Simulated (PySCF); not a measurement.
# Cr²⁺: atomic calculation

System: Cr²⁺, configuration 1s2 2s2 2p6 3s2 3p6 3d3 4s1, multiplicity 3.
Method: unrestricted HSE06, ANO-RCC-VTZP, spin-free X2C-1e, Gaussian nucleus (PySCF).

Input:
```python
from pyscf import gto, scf, dft, mp, cc
import basis_set_exchange as bse
mol = gto.M(atom="Cr 0 0 0", charge=2, spin=2, symmetry="D2h",
            basis=gto.basis.parse(bse.get_basis("ANO-RCC-VTZP", elements=["Cr"], fmt="nwchem")),
            nucmod="G")
mf = dft.UKS(mol, xc="HSE06").sfx2c1e()
mf.irrep_nelec = {'Ag': (3, 4), 'B1g': (1, 0), 'B2g': (1, 0), 'B3g': (1, 0), 'B1u': (2, 2), 'B2u': (2, 2), 'B3u': (2, 2)}
mf.kernel()
```

The script is an equivalent of what the driver set up; the driver started from orbitals of its own, so the log can be shorter than this script's would be, and it computed the properties (radii, ⟨L²⟩, response) afterwards. It held the occupations shell by shell, which the script's counts by irreducible representation don't always enforce.

Hardware: 1 CPU thread, shared host.

Log (extracts):
```
damping factor = 0
level_shift factor = 0
DIIS = <class 'pyscf.scf.diis.CDIIS'>
diis_start_cycle = 1
diis_space = 10
diis_damp = 0
SCF conv_tol = 1e-09
SCF conv_tol_grad = None
number electrons alpha = 12  beta = 10
XC functionals = HSE06
    J. Heyd, G. E. Scuseria, and M. Ernzerhof.,  J. Chem. Phys. 118, 8207 (2003)
    J. Heyd, G. E. Scuseria, and M. Ernzerhof.,  J. Chem. Phys. 124, 219906 (2006)
    A. V. Krukau, O. A. Vydrov, A. F. Izmaylov, and G. E. Scuseria.,  J. Chem. Phys. 125, 224106 (2006)
cycle= 1 E= -1049.45525075768  delta_E= -0.00648  |g|= 0.0107  |ddm|= 0.0702
cycle= 2 E= -1049.45527830278  delta_E= -2.75e-05  |g|= 0.00102  |ddm|= 0.00605
cycle= 3 E= -1049.45527851927  delta_E= -2.16e-07  |g|= 0.000284  |ddm|= 0.000565
cycle= 4 E= -1049.45527853224  delta_E= -1.3e-08  |g|= 0.000155  |ddm|= 0.000149
cycle= 5 E= -1049.45527853635  delta_E= -4.11e-09  |g|= 3.85e-06  |ddm|= 4.52e-05
cycle= 6 E= -1049.45527853636  delta_E= -4.55e-12  |g|= 5.65e-08  |ddm|= 1.48e-06
converged SCF energy = -1049.45527853636  <S^2> = 3.0009636  2S+1 = 3.6060857
```

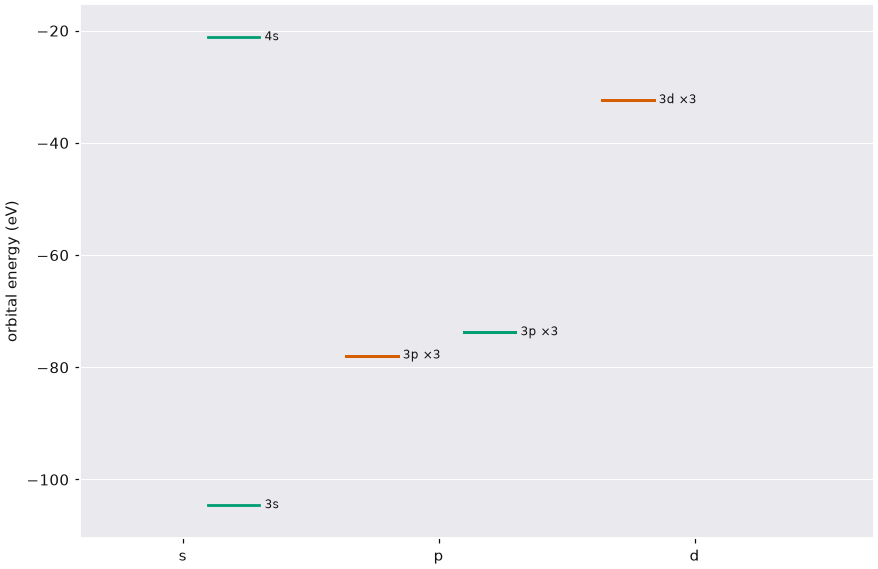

*Orbital energies of the mean field, from the top down to −104.6 eV, by angular momentum, α spin at the left of each column and β at the right; ×n counts the orbitals under one label. Empty levels that the record names by l alone aren't drawn.*

The highest filled orbital is 4s β at −21.2 eV, the lowest empty one d α at −26.8 eV.

Key numbers:

```tsv
quantity	value
outcome	converged
total energy	−1049.4553 hartree
⟨S²⟩	3.001
⟨L²⟩	12.01
SCF iterations	6
CPU time	8.5 s (integrals apart)
```

Notes:

The driver held the occupations shell by shell, and empty d levels lie below the filled 4s. The script shown fixes the counts by irreducible representation only, so by itself it can fall to another configuration. This is not the ground configuration of the species. ⟨S²⟩ is 3.00 where a pure state of this multiplicity has 2.00, so the determinant is spin-contaminated.
